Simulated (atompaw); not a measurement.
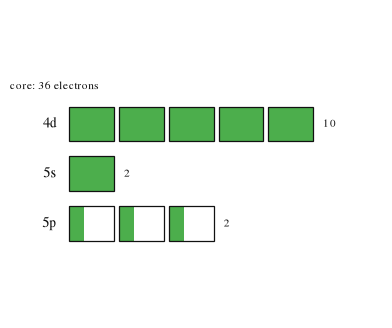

*The valence shells of the reference configuration: a box for each of the 2l + 1 orbitals, shaded by the share of the shell that is filled, with the electron count at the right.*

Te: pseudopotential generation

Tellurium (Te, Z = 52), core [Kr], reference valence 4d10 5s2 5p2 (an ion of charge +2), valence charge 16. Level asked for: PAW (atompaw) potential, PBE, scalar-relativistic, made with atompaw 4.2.0.5.

**The input**
```
Te 52
GGA-PBE scalarrelativistic loggrid 1500 logderivrange -6 5 276
5 5 4 0 0 0
5 1 2
0 0 0
c
c
c
c
v
c
c
c
v
c
v
2
1.75 1.55 1.50 1.60
y
-1.45
n
y
-0.75
n
y
-1.3
n
custom polynom vanderbiltortho sinc
bessel
1.45
1.75
1.05
1.75
1.75
1.75
```

The lines that ask for output files, and the closing END, are left off the end of the input.

Run as:
```bash
atompaw < Te.input > Te.log
```

**Log**
```
 Completed calculations for Te (AE)

 Exchange-correlation type: GGA, Perdew-Burke-Ernzerhof

 Radial integration grid is logarithmic
 r0 =   1.6774151E-04 h =   8.7225585E-03   n =      1500 rmax =   8.0000000E+01

 Scalar relativistic calculation

 AEatom converged in  24 iterations
   nz     =  52.00
   delta  =       2.933216172677E-16

 All Electron Orbital energies:
  n  l      occupancy      energy
  1  0      2.0000000E+00 -2.3261613E+03
  2  0      2.0000000E+00 -3.5793448E+02
  3  0      2.0000000E+00 -7.2380333E+01
  4  0      2.0000000E+00 -1.3510244E+01
  5  0      2.0000000E+00 -2.4045080E+00
  2  1      6.0000000E+00 -3.2145453E+02
  3  1      6.0000000E+00 -6.0523162E+01
  4  1      6.0000000E+00 -9.8358314E+00
  5  1      2.0000000E+00 -1.6393421E+00
  3  2      1.0000000E+01 -4.2599857E+01
  4  2      1.0000000E+01 -4.4824973E+00

 Total energy
   Total                    :   -13586.93079711916653

 ---
 Completed calculations for Te (SC)

 Exchange-correlation type: GGA, Perdew-Burke-Ernzerhof

 Radial integration grid is logarithmic
 r0 =   1.6774151E-04 h =   8.7225585E-03   n =      1500 rmax =   8.0000000E+01

 Scalar relativistic calculation

 SCatom converged in   2 iterations
   nz     =  52.00
   delta  =       3.146638978389E-18

 Valence Electron Orbital energies:
  n  l      occupancy      energy
   5  0      2.0000000E+00 -2.4045080E+00
   5  1      2.0000000E+00 -1.6393421E+00
   4  2      1.0000000E+01 -4.4824973E+00

 Total energy
   Total                    :   -13586.93079711850805
   Valence                  :     -509.92596508708351

 PAW parameters:
       lmax =            2
         rc =    1.7532171187566057
        irc =         1062
   rc_shape =    1.5516582664203495
    rc_vloc =    1.5115772873059228
    rc_core =    1.6067574612453746
   Vloc: truncated form - Vps(r)=A.sin(qr)/r for r<rc
   Projector type: polynomial pseudization + Vanderbilt ortho.
   Sinc^2 compensation charge shape zeroed at   1.5517E+00

 Number of basis functions     6
 No.   n  nodes  l      Energy         Cp coeff         Occ
  1    5    4    0   -0.2404508E+01 -0.3902746E+01  0.2000000E+01
  2  999    5    0   -0.1450000E+01  0.6874041E+00  0.0000000E+00
  3    5    3    1   -0.1639342E+01 -0.1371944E+01  0.2000000E+01
  4  999    4    1   -0.7500000E+00  0.1147844E+01  0.0000000E+00
  5    4    1    2   -0.4482497E+01  0.2808092E+01  0.1000000E+02
  6  999    2    2   -0.1300000E+01  0.3429538E+02  0.0000000E+00

 Eigenvalues of overlap operator (in the basis of projectors):
    1       -4.80168566E-01
    2       -3.61506503E-01
    3        2.19047400E+00
    4        3.33049432E+00
    5        9.84075737E+00
    6        1.58400381E+02

The overlap operator has at least one negative eigenvalue!
It might be not positive definite...
Program is stopping.
This probably means that your projectors are too similar
or that your PAW basis is incomplete.
Advice: try to change your input parameters (f.i. : reference energies).
```

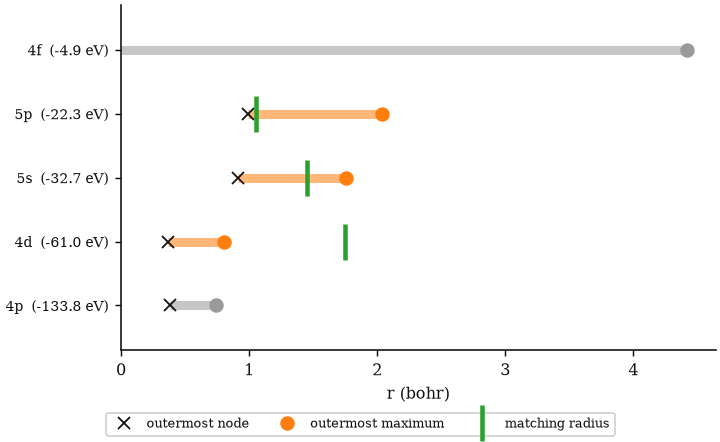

*Outer shells of the all-electron reference atom: each bar runs from the outermost node (or the nucleus) to the outermost maximum of u(r); the tick is the radius chosen for the pseudo-wave. Shells without a tick have no pseudo-wave of their own. Levels, nodes and maxima are from ld1.x, scalar-relativistic.*

- Radii against the shells: 4d: 1.75 bohr, outside the maximum; 5s: 1.45 bohr, between node and maximum; 5p: 1.05 bohr, between node and maximum.

**Outcome**

- outcome: ended with an error
- hardware: 1 CPU thread, shared host
- wall time: 4.3 s

**Diagnosis**

The generator stopped with the message “atompaw: The overlap operator has at least one negative eigenvalue!”. In words: the overlap operator built from these waves and projectors is not positive definite.
